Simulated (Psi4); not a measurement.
# Energy and gradient calculation of BSiNH$_{5}$Cl

BSiNH$_{5}$Cl, computed with PBE0/def2-TZVP, RKS (Psi4 1.11).

The geometry comes from this level: PBE0-D4/def2-TZVP.

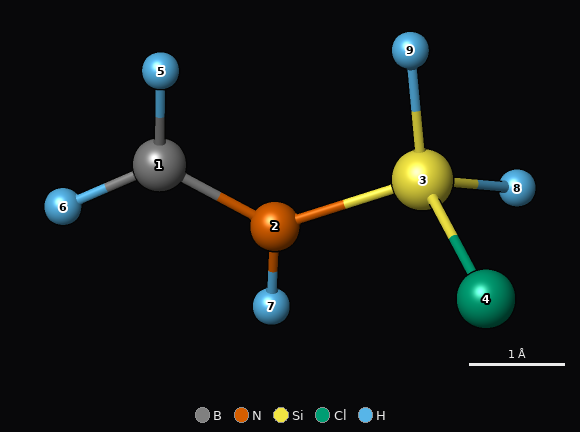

Figure 1. The input geometry (ball-and-stick view, seen at a tilt; atoms are numbered from 1 in the order of the input). Bond lengths as drawn: B–H 1.20 Å, B–N 1.40 Å, Cl–Si 2.06 Å, H–N 1.01 Å, H–Si 1.47 to 1.48 Å and N–Si 1.73 Å.

### Summary

| quantity | value |
| --- | --- |
| outcome | converged |
| total energy | −832.081763 hartree |
| basis functions | 166 |
| largest force | 0.015 eV/Å |
| HOMO | −8.92 eV |
| LUMO | −0.48 eV |
| dipole moment | 1.46 D |
| hardware | 1 thread of Intel Xeon @ 2.50GHz (Skylake/Cascade Lake), 12 GiB of memory available, shared host |
| wall time | 23 s |
| peak memory | 1.1 GiB |

### The input (calc.dat)
```
memory 1600 MB

molecule {
  0 1
  B     -0.106000     1.571500     0.033600
  N     -0.041100     0.289600     0.599200
  Si    -0.027500    -1.200400    -0.279200
  Cl     1.841100    -2.056000    -0.253400
  H     -0.168500     1.672300    -1.157500
  H     -0.103900     2.533000     0.745600
  H      0.022500     0.231000     1.606700
  H     -0.934100    -2.175700     0.366100
  H     -0.393800    -0.911700    -1.678200
  units angstrom
  symmetry c1
}

set globals {
  basis def2-TZVP
  scf_type df
  guess modhuckel
}

gradient('pbe0')
print_variables()
```

Launched with:
```bash
psi4 -i calc.dat -o calc.out -n 1
```

### Output
```
Psi4 1.11 release

gradient() will perform analytic gradient computation.

   => Loading Basis Set <=

    Name: DEF2-TZVP
    Role: ORBITAL
    Keyword: BASIS

         ---------------------------------------------------------
                                   SCF
                              RKS Reference
                        1 Threads,   1525 MiB Core
         ---------------------------------------------------------

  ==> Geometry <==

    Molecular point group: c1
    Full point group: C1

    Geometry (in Angstrom), charge = 0, multiplicity = 1:

       Center              X                  Y                   Z               Mass
    ------------   -----------------  -----------------  -----------------  -----------------
         B           -0.754181621246     2.461457121381     0.119945838370    11.009305360000
         N           -0.689281621246     1.179557121381     0.685545838370    14.003074004430
         SI          -0.675681621246    -0.310442878619    -0.192854161630    27.976926534650
         CL           1.192918378754    -1.166042878619    -0.167054161630    34.968852682000
         H           -0.816681621246     2.562257121381    -1.071154161630     1.007825032230
         H           -0.752081621246     3.422957121381     0.831945838370     1.007825032230
         H           -0.625681621246     1.120957121381     1.693045838370     1.007825032230
         H           -1.582281621246    -1.285742878619     0.452445838370     1.007825032230
         H           -1.041981621246    -0.021742878619    -1.591854161630     1.007825032230

  Running in c1 symmetry.

  Rotational constants: A =      0.37525  B =      0.07602  C =      0.06943 [cm^-1]
  Rotational constants: A =  11249.82957  B =   2278.89763  C =   2081.37572 [MHz]
  Nuclear repulsion =  197.843952578779664

  Charge       = 0
  Multiplicity = 1
  Electrons    = 48
  Nalpha       = 24
  Nbeta        = 24

  ==> Algorithm <==

  SCF Algorithm Type is DF.
  DIIS enabled.
  MOM disabled.
  Fractional occupation disabled.
  Guess Type is MODHUCKEL.
  Energy threshold   = 1.00e-08
  Density threshold  = 1.00e-08
  Integral threshold = 1.00e-12

  ==> Primary Basis <==

  Basis Set: DEF2-TZVP
    Blend: DEF2-TZVP
    Number of shells: 68
    Number of basis functions: 166
    Number of Cartesian functions: 186
    Spherical Harmonics?: true
    Max angular momentum: 3

  ==> DFT Potential <==

   => LibXC <=

    Version 7.1.2

   => Composite Functional: PBE0 <=

    PBE0 Hyb-GGA Exchange-Correlation Functional

    Deriv               =              1
    GGA                 =           TRUE
    Meta                =          FALSE

    Exchange Hybrid     =           TRUE
    MP2 Hybrid          =          FALSE

   => Exchange Functionals <=

    0.7500   Perdew, Burke & Ernzerhof

   => Exact (HF) Exchange <=

    0.2500               HF

   => Correlation Functionals <=

    1.0000   Perdew, Burke & Ernzerhof

   => LibXC Density Thresholds  <==

    XC_HYB_GGA_XC_PBEH:  1.00E-15

   => Molecular Quadrature <=

    Radial Scheme          =       TREUTLER
    Pruning Scheme         =           NONE
    Nuclear Scheme         =       TREUTLER

    Blocking Scheme        =         OCTREE
    BS radius alpha        =              1
    Pruning alpha          =              1
    Radial Points          =             75
    Spherical Points       =            302
    Total Points           =         194108
    Total Blocks           =           1515
    Max Points             =            256
    Max Functions          =            159
    Weights Tolerance      =       1.00E-15

   => Loading Basis Set <=

    Name: (DEF2-TZVP AUX)
    Role: JKFIT
    Keyword: DF_BASIS_SCF

  ==> Integral Setup <==

  DFHelper Memory: AOs need 0.106 GiB; user supplied 0.409 GiB.
  SCF_SUBTYPE=INCORE selected. In-core MEM_DF algorithm will be used.
  Using in-core AOs.

  ==> MemDFJK: Density-Fitted J/K Matrices <==

    J tasked:                   Yes
    K tasked:                   Yes
    wK tasked:                   No
    Memory [MiB]:               418
    Algorithm:                 Core
    Schwarz Cutoff:           1E-12
    Mask sparsity (%):       3.4403
    Fitting Condition:        1E-10

   => Auxiliary Basis Set <=

  Basis Set: (DEF2-TZVP AUX)
    Blend: DEF2-UNIVERSAL-JKFIT
    Number of shells: 156
    Number of basis functions: 498
    Number of Cartesian functions: 592
    Spherical Harmonics?: true
    Max angular momentum: 4

  Cached 100.0% of DFT collocation blocks in 0.709 [GiB].

  Minimum eigenvalue in the overlap matrix is 4.0460541337E-04.
  Reciprocal condition number of the overlap matrix is 5.5632734743E-05.
    Using symmetric orthogonalization.

  ==> Pre-Iterations <==

   -------------------------------------------------------
    Irrep   Nso     Nmo     Nalpha   Nbeta   Ndocc  Nsocc
   -------------------------------------------------------
     A        166     166      24      24      24       0
   -------------------------------------------------------
    Total     166     166      24      24      24       0
   -------------------------------------------------------

  ==> Iterations <==

                           Total Energy        Delta E     RMS |[F,P]|

   @DF-RKS iter   1:  -831.05927934361364   -8.31059e+02   1.07281e-02 ADIIS/DIIS
   @DF-RKS iter   2:  -831.66713390587404   -6.07855e-01   5.23942e-03 ADIIS/DIIS
   @DF-RKS iter   3:  -831.86552204061275   -1.98388e-01   3.95863e-03 ADIIS/DIIS
   @DF-RKS iter   4:  -832.07177247463358   -2.06250e-01   9.33642e-04 ADIIS/DIIS
   @DF-RKS iter   5:  -832.08046773528599   -8.69526e-03   3.34374e-04 ADIIS/DIIS
   @DF-RKS iter   6:  -832.08171121281430   -1.24348e-03   6.62845e-05 DIIS
   @DF-RKS iter   7:  -832.08175992569033   -4.87129e-05   1.40999e-05 DIIS
   @DF-RKS iter   8:  -832.08176300236721   -3.07668e-06   1.91117e-06 DIIS
   @DF-RKS iter   9:  -832.08176305048210   -4.81149e-08   6.70958e-07 DIIS
   @DF-RKS iter  10:  -832.08176305675033   -6.26824e-09   1.68205e-07 DIIS
   @DF-RKS iter  11:  -832.08176305711538   -3.65048e-10   2.73050e-08 DIIS
   @DF-RKS iter  12:  -832.08176305712470   -9.32232e-12   4.97616e-09 DIIS
  Energy and wave function converged.

  ==> Post-Iterations <==

   Electrons on quadrature grid:
      Ntotal   =   47.9999685413 ; deviation = -3.146e-05

    Orbital Energies [Eh]
    ---------------------

    Doubly Occupied:

       1A   -101.699657     2A    -66.293378     3A    -14.396096
       4A     -9.527286     5A     -7.258801     6A     -7.254289
       7A     -7.254054     8A     -6.783044     9A     -5.370612
      10A     -3.706056    11A     -3.704017    12A     -3.703016
      13A     -0.906648    14A     -0.849514    15A     -0.577432
      16A     -0.558624    17A     -0.469576    18A     -0.417112
      19A     -0.413232    20A     -0.395895    21A     -0.351723
      22A     -0.340504    23A     -0.331072    24A     -0.327924

    Virtual:

      25A     -0.017705    26A      0.016203    27A      0.023188
      28A      0.056949    29A      0.061094    30A      0.074351
      31A      0.093837    32A      0.109932    33A      0.136370
      34A      0.151454    35A      0.158556    36A      0.174390
      37A      0.187156    38A      0.198818    39A      0.204833
      40A      0.218994    41A      0.255795    42A      0.269571
      43A      0.287789    44A      0.337068    45A      0.351105
      46A      0.368374    47A      0.376951    48A      0.392421
      49A      0.405248    50A      0.414345    51A      0.442233
      52A      0.446216    53A      0.458660    54A      0.475592
      55A      0.489355    56A      0.506602    57A      0.520440
      58A      0.570591    59A      0.584914    60A      0.597740
      61A      0.611399    62A      0.635869    63A      0.644385
      64A      0.661233    65A      0.683349    66A      0.746050
      67A      0.767108    68A      0.802546    69A      0.815379
      70A      0.916349    71A      0.939458    72A      0.960616
      73A      0.972536    74A      0.999344    75A      1.010425
      76A      1.040331    77A      1.046128    78A      1.070452
      79A      1.106098    80A      1.150242    81A      1.176295
      82A      1.225066    83A      1.249536    84A      1.267747
      85A      1.321576    86A      1.373944    87A      1.409553
      88A      1.438016    89A      1.508729    90A      1.530390
      91A      1.531315    92A      1.558456    93A      1.617540
      94A      1.629509    95A      1.662345    96A      1.754518
      97A      1.764637    98A      1.779594    99A      1.784699
     100A      1.814671   101A      1.827896   102A      1.833004
     103A      1.885697   104A      1.899038   105A      1.903877
     106A      1.936240   107A      1.950011   108A      1.967510
     109A      1.997806   110A      2.006447   111A      2.020179
     112A      2.070795   113A      2.090760   114A      2.102610
     115A      2.146280   116A      2.173756   117A      2.198374
     118A      2.211826   119A      2.240180   120A      2.265905
     121A      2.271093   122A      2.303569   123A      2.343680
     124A      2.356125   125A      2.381458   126A      2.429456
     127A      2.491407   128A      2.509089   129A      2.521130
     130A      2.563450   131A      2.592550   132A      2.612488
     133A      2.655346   134A      2.674834   135A      2.795087
     136A      2.832817   137A      2.882758   138A      2.940785
     139A      2.993592   140A      3.004021   141A      3.150420
     142A      3.228949   143A      3.287409   144A      3.497915
     145A      4.164189   146A      4.348942   147A      4.358796
     148A      4.516534   149A      4.650717   150A      4.784088
     151A      4.861891   152A      4.959050   153A      4.986625
     154A      5.168038   155A      5.234369   156A      5.563778
     157A      6.242941   158A      6.284405   159A      6.670183
     160A     10.782893   161A     10.798034   162A     10.846760
     163A     11.472159   164A     14.924741   165A     24.931317
     166A     32.015385

    Final Occupation by Irrep:
              A
    DOCC [    24 ]
    NA   [    24 ]
    NB   [    24 ]

  @DF-RKS Final Energy:  -832.08176305712470

   => Energetics <=

    Nuclear Repulsion Energy =            197.8439525787796640
    One-Electron Energy =               -1540.9989846429593854
    Two-Electron Energy =                 557.7377938452187891
    DFT Exchange-Correlation Energy =     -46.6645248381637927
    Empirical Dispersion Energy =           0.0000000000000000
    VV10 Nonlocal Energy =                  0.0000000000000000
    Total Energy =                       -832.0817630571247037

Computation Completed

Properties will be evaluated at   0.000000,   0.000000,   0.000000 [a0]

Properties computed using the SCF density matrix

 Multipole Moments:

 ------------------------------------------------------------------------------------
     Multipole            Electronic (a.u.)      Nuclear  (a.u.)        Total (a.u.)
 ------------------------------------------------------------------------------------

 L = 1.  Multiply by 2.5417464519 to convert [e a0] to [Debye]
 Dipole X            :          4.5000092           -4.9029281           -0.4029189
 Dipole Y            :         -4.2196822            4.1459492           -0.0737330
 Dipole Z            :          0.0769349            0.3271120            0.4040470
 Magnitude           :                                                    0.5753557

 ------------------------------------------------------------------------------------

	total time  =         16 seconds =       0.27 minutes

         ------------------------------------------------------------
                                   SCF GRAD
         ------------------------------------------------------------

  ==> Geometry <==

    Molecular point group: c1
    Full point group: C1

    Geometry (in Angstrom), charge = 0, multiplicity = 1:

       Center              X                  Y                   Z               Mass
    ------------   -----------------  -----------------  -----------------  -----------------
         B           -0.754181621246     2.461457121381     0.119945838370    11.009305360000
         N           -0.689281621246     1.179557121381     0.685545838370    14.003074004430
         SI          -0.675681621246    -0.310442878619    -0.192854161630    27.976926534650
         CL           1.192918378754    -1.166042878619    -0.167054161630    34.968852682000
         H           -0.816681621246     2.562257121381    -1.071154161630     1.007825032230
         H           -0.752081621246     3.422957121381     0.831945838370     1.007825032230
         H           -0.625681621246     1.120957121381     1.693045838370     1.007825032230
         H           -1.582281621246    -1.285742878619     0.452445838370     1.007825032230
         H           -1.041981621246    -0.021742878619    -1.591854161630     1.007825032230

  Nuclear repulsion =  197.843952578779664

  ==> Basis Set <==

  Basis Set: DEF2-TZVP
    Blend: DEF2-TZVP
    Number of shells: 68
    Number of basis functions: 166
    Number of Cartesian functions: 186
    Spherical Harmonics?: true
    Max angular momentum: 3

  ==> DFJKGrad: Density-Fitted SCF Gradients <==

    Gradient:                    1
    J tasked:                  Yes
    K tasked:                  Yes
    wK tasked:                  No
    Integrals threads:           1
    Memory [MiB]:             1144
    Schwarz Cutoff:          1E-12
    Fitting Condition:       1E-10

   => Auxiliary Basis Set <=

  Basis Set: (DEF2-TZVP AUX)
    Blend: DEF2-UNIVERSAL-JKFIT
    Number of shells: 156
    Number of basis functions: 498
    Number of Cartesian functions: 592
    Spherical Harmonics?: true
    Max angular momentum: 4

  ==> DFT Potential <==

   => LibXC <=

    Version 7.1.2

   => Composite Functional: PBE0 <=

    PBE0 Hyb-GGA Exchange-Correlation Functional

    Deriv               =              1
    GGA                 =           TRUE
    Meta                =          FALSE

    Exchange Hybrid     =           TRUE
    MP2 Hybrid          =          FALSE

   => Exchange Functionals <=

    0.7500   Perdew, Burke & Ernzerhof

   => Exact (HF) Exchange <=

    0.2500               HF

   => Correlation Functionals <=

    1.0000   Perdew, Burke & Ernzerhof

   => LibXC Density Thresholds  <==

    XC_HYB_GGA_XC_PBEH:  1.00E-15

   => Molecular Quadrature <=

    Radial Scheme          =       TREUTLER
    Pruning Scheme         =           NONE
    Nuclear Scheme         =       TREUTLER

    Blocking Scheme        =         OCTREE
    BS radius alpha        =              1
    Pruning alpha          =              1
    Radial Points          =             75
    Spherical Points       =            302
    Total Points           =         194108
    Total Blocks           =           1515
    Max Points             =            256
    Max Functions          =            159
    Weights Tolerance      =       1.00E-15

  -Total Gradient:
     Atom            X                  Y                   Z
    ------   -----------------  -----------------  -----------------
       1        0.000074176843    -0.000236213430    -0.000030899762
       2        0.000049336114    -0.000091705109    -0.000026970841
       3        0.000086096155     0.000096044148     0.000024901671
       4       -0.000083315085     0.000267713624     0.000089206900
       5       -0.000000010191    -0.000053976062    -0.000015962109
       6       -0.000008498584    -0.000026502550     0.000023568139
       7       -0.000005225787    -0.000041682929    -0.000019338135
       8       -0.000020981754     0.000021393322     0.000020955242
       9        0.000000321271     0.000025952119     0.000007547978

	total time  =          6 seconds =       0.10 minutes

  Variable Map:
  ----------------------------------------------------------------------------
  "CURRENT ENERGY"              =>    -832.081763057125
  "CURRENT REFERENCE ENERGY"    =>    -832.081763057125
  "DD SOLVATION ENERGY"         =>       0.000000000000
  "DFT FUNCTIONAL TOTAL ENERGY" =>    -832.081763057125
  "DFT TOTAL ENERGY"            =>    -832.081763057125
  "DFT VV10 ENERGY"             =>       0.000000000000
  "DFT XC ENERGY"               =>     -46.664524838164
  "GRID ELECTRONS ALPHA"        =>      23.999984270657
  "GRID ELECTRONS BETA"         =>      23.999984270657
  "GRID ELECTRONS TOTAL"        =>      47.999968541313
  "NUCLEAR REPULSION ENERGY"    =>     197.843952578780
  "ONE-ELECTRON ENERGY"         =>   -1540.998984642959
  "PCM POLARIZATION ENERGY"     =>       0.000000000000
  "PE ENERGY"                   =>       0.000000000000
  "SCF ITERATION ENERGY"        =>    -832.081763057125
  "SCF ITERATIONS"              =>      12.000000000000
  "SCF TOTAL ENERGY"            =>    -832.081763057125
  "TWO-ELECTRON ENERGY"         =>     557.737793845219
  "XC GRID RADIAL POINTS"       =>      75.000000000000
  "XC GRID SPHERICAL POINTS"    =>     302.000000000000
  "XC GRID TOTAL POINTS"        =>  194108.000000000000

  Array Variable Map:
  ----------------------------------------------------------------------------
  "CURRENT DIPOLE"              =>      -0.402918888869 ... 0.404046986136 1 by 3
  "CURRENT GRADIENT"            =>       0.000074176843 ... 0.000007547978 9 by 3
  "DFT TOTAL GRADIENT"          =>       0.000074176843 ... 0.000007547978 9 by 3
  "SCF DIPOLE"                  =>      -0.402918888869 ... 0.404046986136 1 by 3
  "SCF TOTAL ENERGIES"          =>    -831.059279343614 ... -832.081763057125 1 by 12
  "SCF TOTAL GRADIENT"          =>       0.000074176843 ... 0.000007547978 9 by 3

    Psi4 run time: 0:00:21.52
```

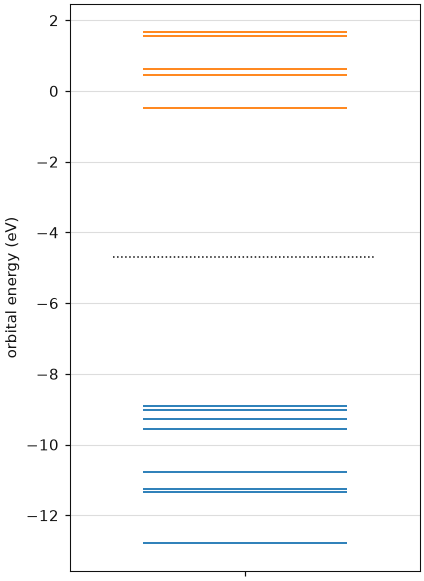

Figure 2. Orbital energies near the frontier; the dotted line parts filled from empty levels, and levels within 0.02 eV of each other stand side by side. Highest filled −8.92 eV, lowest empty −0.48 eV, 8.44 eV apart.
